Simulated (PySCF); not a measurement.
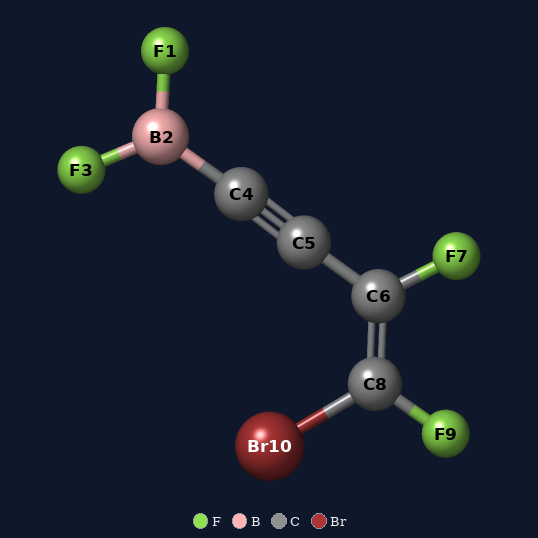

The geometry was computed by an optimisation with GFN2-xTB. No frequency run is at hand to confirm it as a minimum. Method: B3LYP/pcJ-1 (pcSseg-1 on Br) indirect spin-spin coupling, non-relativistic, gas phase (PySCF 2.14.0). Isotopes: 11B, 13C, 19F.

Give the spin–spin coupling constants of these pairs, with the number of bonds between them: C6/F7, C8/F9, F1/F3, B2/C5, C6/F9, F7/C8, F1/C5, B2/C6, F3/C5, C4/F7, C5/F9.

| pair | bonds apart | J (Hz) |
| --- | --- | --- |
| C6, F7 | 1 | −321.8 |
| C8, F9 | 1 | −437.2 |
| F1, F3 | 2 | −189.7 |
| B2, C5 | 2 | 28.7 |
| C6, F9 | 2 | 21.1 |
| F7, C8 | 2 | 39.4 |
| F1, C5 | 3 | 15.7 |
| B2, C6 | 3 | 3.0 |
| F3, C5 | 3 | 12.7 |
| C4, F7 | 3 | 2.4 |
| C5, F9 | 3 | −0.9 |

Density functionals are unreliable for couplings to fluorine, so those rows may be far off.

The geometry is semi-empirical. Around B, Br such bond lengths and angles can be off by a tenth of an ångström or more and by several degrees, and values that hang on the shape move with them.

Run time: the PySCF run behind this (10 atoms in its input) took 3.1 min on one thread of Arm Neoverse N1, with a peak memory of 1.3 GiB. The host was shared with other jobs, which can slow a run.
